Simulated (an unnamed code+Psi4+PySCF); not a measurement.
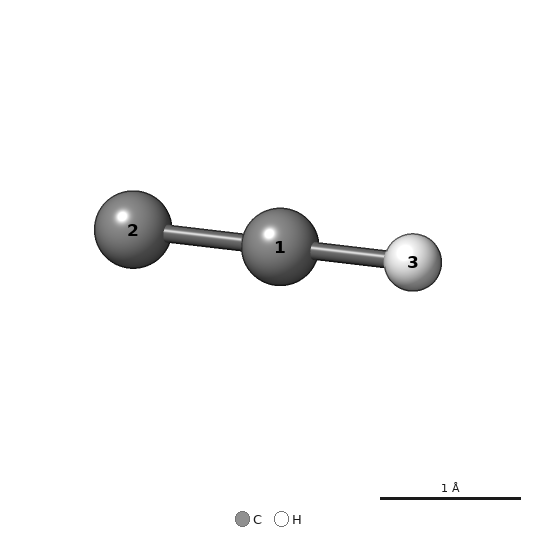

The picture comes from a calculation with the unnamed code+Psi4+PySCF.

Numbered structure. Charge 0, doublet. Geometry: a fixed input geometry, not necessarily a minimum.

Question: How are the neighbours of atom 1 arranged?

Answer: C1 has 2 neighbours (C2 at 1.18, H3 at 1.06 Å); the arrangement is linear.
